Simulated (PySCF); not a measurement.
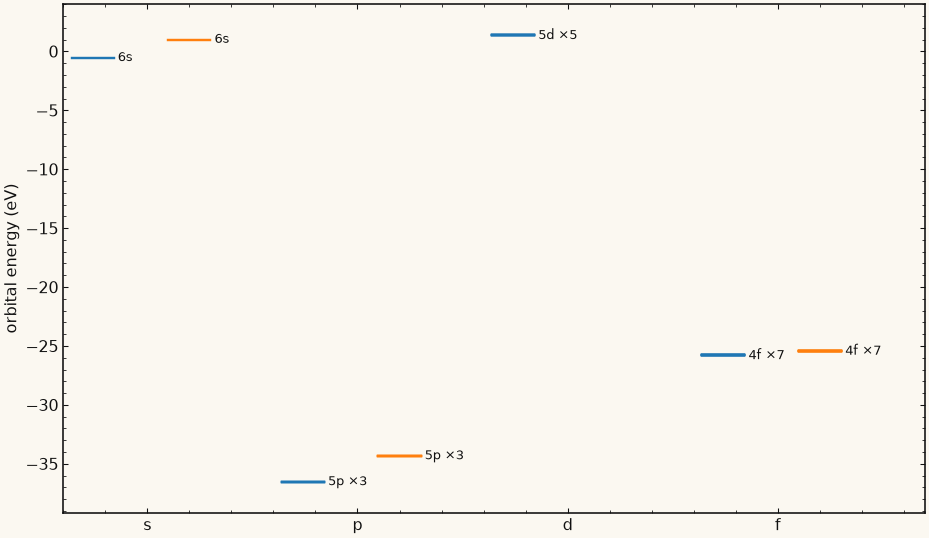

Orbital energies of the mean field, from the top down to −36.5 eV, by angular momentum, α spin at the left of each column and β at the right; ×n counts the orbitals under one label. The highest filled orbital is 5d α at 1.38 eV, the lowest empty one p α at 2.24 eV. A filled level above zero isn't a property of the atom (see the remarks).

## Atomic calculation, with input and output: W⁻

W⁻, configuration 1s2 2s2 2p6 3s2 3p6 3d10 4s2 4p6 4d10 4f14 5s2 5p6 5d5 6s2, multiplicity 6. Computed at this level: unrestricted PBE, x2c-TZVPPall plus 1 even-tempered diffuse shell per l, spin-free X2C-1e, Gaussian nucleus (PySCF).

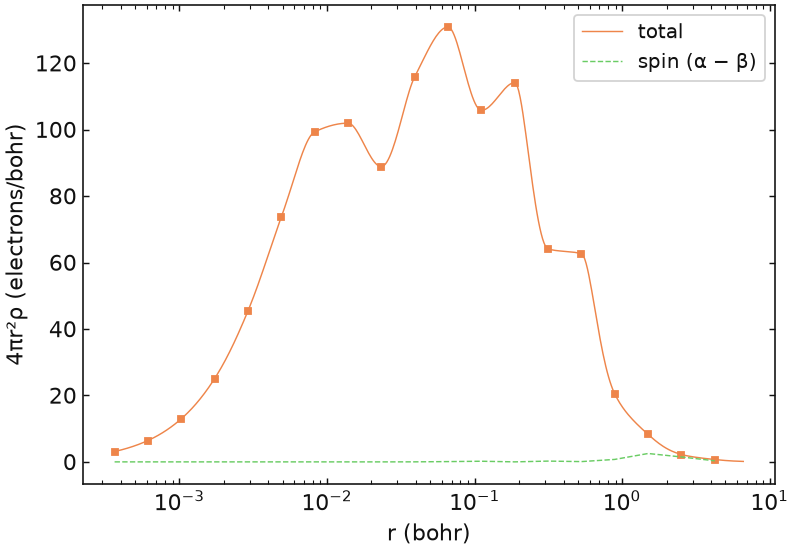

Spherically averaged radial density 4πr²ρ of the mean field and its spin part; markers are the stored points, which are sparse, and the line is a monotone interpolation between them. The largest stored value is 131 electrons/bohr at r = 0.066 bohr. Root-mean-square radii of the shells: 4d 0.550, 4f 0.683, 5s 1.13, 5p 1.33, 5d 2.68, 6s 4.33 bohr. That of 5d and 6s is set by the basis, since the level lies above zero.

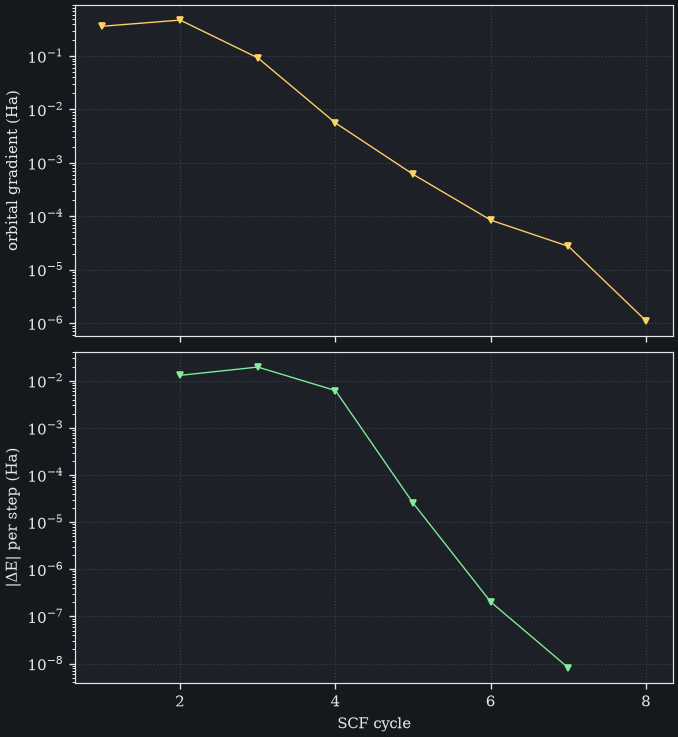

Convergence: orbital gradient and change of the energy from step to step (the smallest changes aren't drawn) against the SCF cycle. The residual falls almost steadily, with no more than small rises or pauses. It goes from 0.36 to 1.1×10⁻⁶ in 8 steps.

Input and output of the run follow.

## Input
```python
from pyscf import gto, scf, dft, mp, cc
import basis_set_exchange as bse
mol = gto.M(atom="W 0 0 0", charge=-1, spin=5, symmetry="D2h",
            basis=gto.basis.parse(bse.get_basis("x2c-TZVPPall", elements=["W"], fmt="nwchem", augment_diffuse=1)),
            nucmod="G")
mf = dft.UKS(mol, xc="PBE").sfx2c1e()
mf.irrep_nelec = {'Ag': (12, 10), 'B1g': (3, 2), 'B2g': (3, 2), 'B3g': (3, 2), 'Au': (1, 1), 'B1u': (6, 6), 'B2u': (6, 6), 'B3u': (6, 6)}
mf.kernel()
```

The script is an equivalent of what the driver set up; the driver started from orbitals of its own, so the log can be shorter than this script's would be, and it computed the properties (radii, ⟨L²⟩, response) afterwards. It held the occupations shell by shell, which the script's counts by irreducible representation don't always enforce.

## Log (extracts)
```
damping factor = 0
level_shift factor = 0
DIIS = <class 'pyscf.scf.diis.CDIIS'>
diis_start_cycle = 1
diis_space = 10
diis_damp = 0
SCF conv_tol = 1e-09
SCF conv_tol_grad = None
number electrons alpha = 40  beta = 35
XC functionals = PBE
    J. P. Perdew, K. Burke, and M. Ernzerhof.,  Phys. Rev. Lett. 77, 3865 (1996)
    J. P. Perdew, K. Burke, and M. Ernzerhof.,  Phys. Rev. Lett. 78, 1396 (1997)
    J. P. Perdew, K. Burke, and M. Ernzerhof.,  Phys. Rev. Lett. 77, 3865 (1996)
    J. P. Perdew, K. Burke, and M. Ernzerhof.,  Phys. Rev. Lett. 78, 1396 (1997)
cycle= 1 E= -16143.5286975462  delta_E= -0.0513  |g|= 0.362  |ddm|= 1.35
cycle= 2 E= -16143.5156214563  delta_E= 0.0131  |g|= 0.472  |ddm|= 0.376
cycle= 3 E= -16143.5352158561  delta_E= -0.0196  |g|= 0.0926  |ddm|= 0.341
cycle= 4 E= -16143.5414250774  delta_E= -0.00621  |g|= 0.00559  |ddm|= 0.174
cycle= 5 E= -16143.5414504846  delta_E= -2.54e-05  |g|= 0.00061  |ddm|= 0.0213
cycle= 6 E= -16143.5414506873  delta_E= -2.03e-07  |g|= 8.47e-05  |ddm|= 0.00333
cycle= 7 E= -16143.5414506954  delta_E= -8.08e-09  |g|= 2.74e-05  |ddm|= 0.000349
cycle= 8 E= -16143.5414506962  delta_E= -8.37e-10  |g|= 1.1e-06  |ddm|= 9.56e-05
converged SCF energy = -16143.5414506962  <S^2> = 8.8060266  2S+1 = 6.0186466
```

## Summary

```
      quantity                                        value
       outcome  converged; a filled orbital lies above zero
  total energy                          −16143.5415 hartree
          ⟨S²⟩                                        8.806
SCF iterations                                            8
      hardware                    1 CPU thread, shared host
      CPU time                       11 s (integrals apart)
```

## Notes

The highest filled orbital (5d, 1.38 eV) lies above zero. That is common for anions, where the functional's self-interaction leaves the outer electrons unbound; only the finite basis holds them, so such levels depend on it. Radii and densities are those of the two-component orbitals, without the picture-change correction, so the innermost s shells come out slightly too small (about 1 % for 1s near Z = 40, more for heavier atoms).
